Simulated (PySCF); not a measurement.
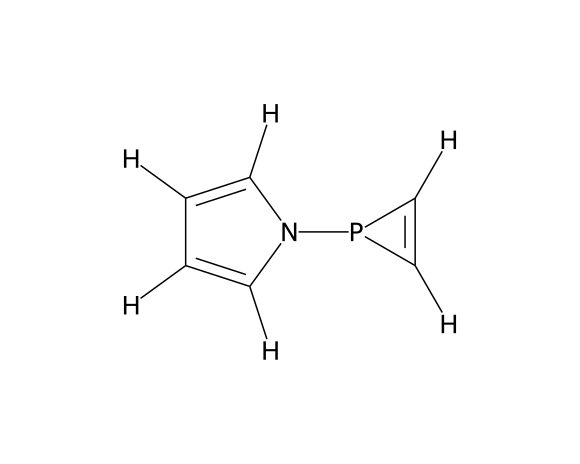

2D structure.

Question: Give its SMILES.

Answer: C1=CP1n1cccc1

Question: What is the molecular formula?

Answer: C6H6NP.

The parts below concern this one geometry. Atoms keep their numbers from picture to picture. The computed structure is the end point of a GFN2-xTB optimisation. No frequency run is at hand to confirm it as a minimum.

Geometry

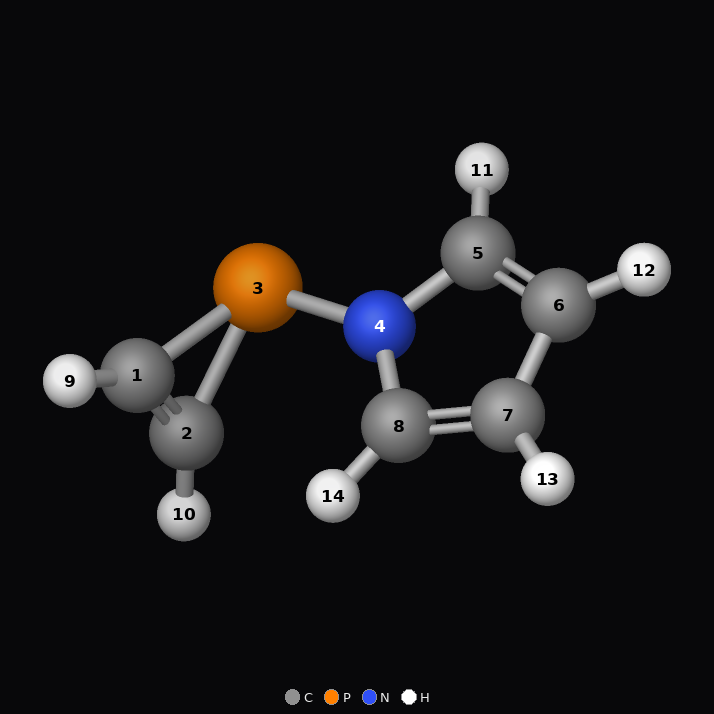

Atoms carry their numbers in the input. No frequency run is at hand to confirm it as a minimum.

Question: Describe the coordination of atom 4.

Answer: N4 has 3 neighbours (P3 at 1.74, C5 at 1.37, C8 at 1.37 Å); the arrangement is trigonal planar.

Question: Describe the coordination of atom 8.

Answer: C8 has 3 neighbours (N4 at 1.37, C7 at 1.36, H14 at 1.07 Å); the arrangement is trigonal planar.

Question: Describe the coordination of atom 5.

Answer: C5 has 3 neighbours (N4 at 1.37, C6 at 1.36, H11 at 1.07 Å); the arrangement is trigonal planar.

Question: Describe the coordination of atom 3.

Answer: P3 has 3 neighbours (C1 at 1.82, C2 at 1.82, N4 at 1.74 Å); the arrangement is trigonal pyramidal.

Question: What is the dihedral angle C2–P3–N4–C8?

Answer: 20° in size, that is syn (eclipsed).

Spin–spin coupling

No frequency run is at hand to confirm it as a minimum. Method: B3LYP/pcJ-1 indirect spin-spin coupling, non-relativistic, gas phase (PySCF 2.14.0). Isotopes: 13C, 1H, 15N, 31P.

Give the spin–spin coupling constants of these pairs, with the number of bonds between them: P3/N4, N4/C8, C2/N4, P3/C5, N4/C7, P3/H11.

| pair | bonds apart | J (Hz) |
| --- | --- | --- |
| P3, N4 | 1 | 90.4 |
| N4, C8 | 1 | −12.5 |
| C2, N4 | 2 | −0.7 |
| P3, C5 | 2 | 38.0 |
| N4, C7 | 2 | −3.9 |
| P3, H11 | 3 | 10.4 |

Quadrupole coupling

No frequency run is at hand to confirm it as a minimum. Electric field gradients from the ground-state density, B3LYP/pcJ-1 (PySCF 2.14.0), non-relativistic apart from any core potentials.

Give the largest field-gradient component, the quadrupole coupling constant and the asymmetry for 14N at N4 (Q = 20.44 mb).

| atom | V_zz (a.u.) | e²qQ/h (MHz) | η |
| --- | --- | --- | --- |
| N4 | −0.461 | −2.22 | 0.33 |

Dipole moment

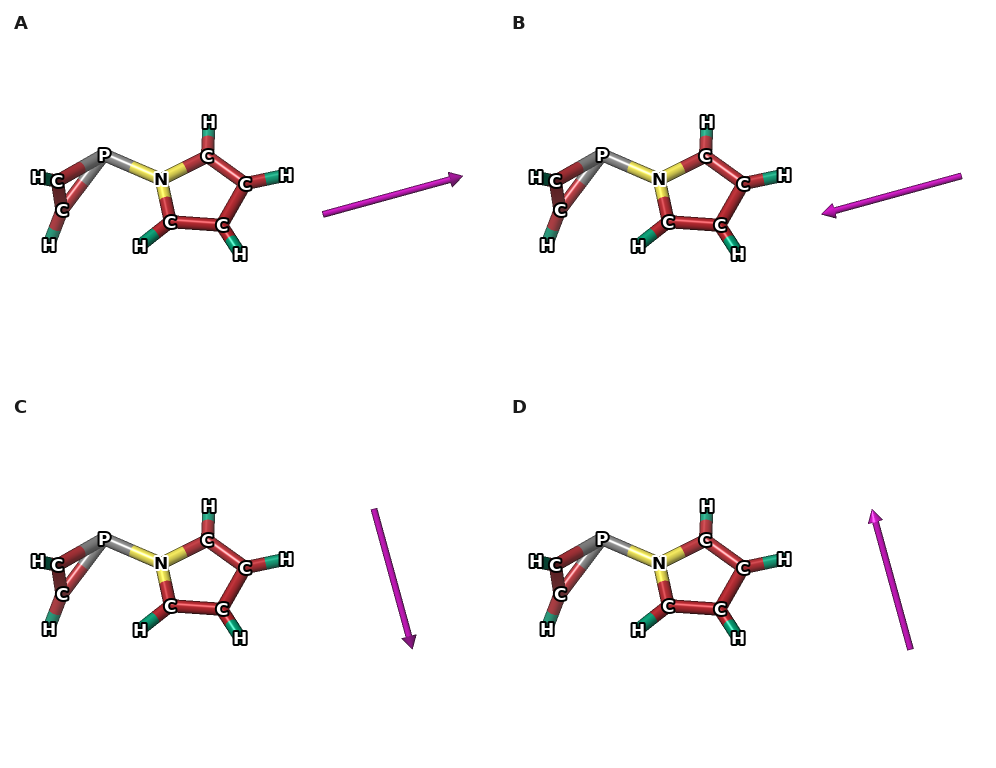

The same molecule four times, each with an arrow. No frequency run is at hand to confirm it as a minimum. Properties computed with B3LYP/pcJ-1, gas phase (PySCF 2.14.0).

Question: Which arrow points along the dipole moment, from the negative to the positive end?

Answer: B. The dipole moment is 1.95 D.

The geometry is semi-empirical. Around P such bond lengths and angles can be off by a tenth of an ångström or more and by several degrees, and values that hang on the shape move with them.

The B3LYP/pcJ-1 indirect spin-spin coupling run behind this (14 atoms in its input) took 91 s of wall time on one thread of Arm Neoverse V1, with a peak memory of 1.2 GiB. The host was shared with other jobs, which can slow a run.
